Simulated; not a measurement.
# Density of states of glassy 74P₂O₅-13Na₂O-13CaO (mol %)

Glassy 74P₂O₅-13Na₂O-13CaO (mol %). The cell has 134 atoms. It was melted and quenched with a classical force field, then relaxed with the functional used here. Calculated with the revPBE functional (a plane-wave cutoff of 420 eV and the Γ point alone). The curves show what each element contributes.

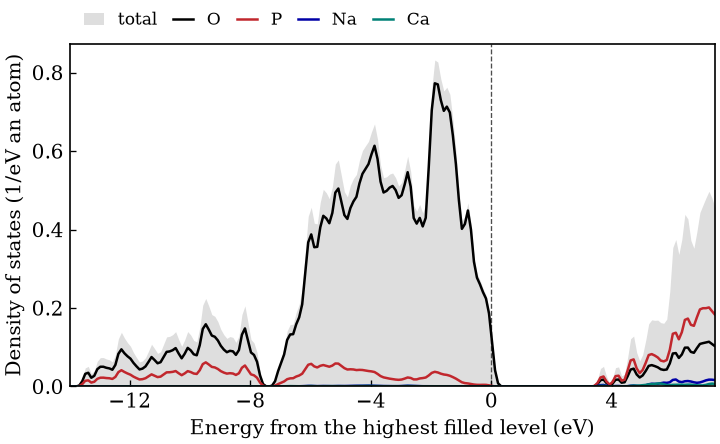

Filled and empty levels are 3.7 eV apart. Only the Γ point was run; other k-points may narrow this a little. The uppermost 1.5 eV of filled states are almost all O p. The coloured curves come from projections on atomic orbitals, which miss part of the empty states. revPBE as a rule gives too small a gap. This cell is one sample of the disorder; single levels at the edges of the gap, and with them its width, differ from sample to sample.

Measured cost: 49 s on 4 threads of Arm Neoverse V2, shared host (SCF and DOS, revPBE, Na6Ca3P34O91, 134 atoms, k-mesh 1×1×1, cutoff 420 eV).
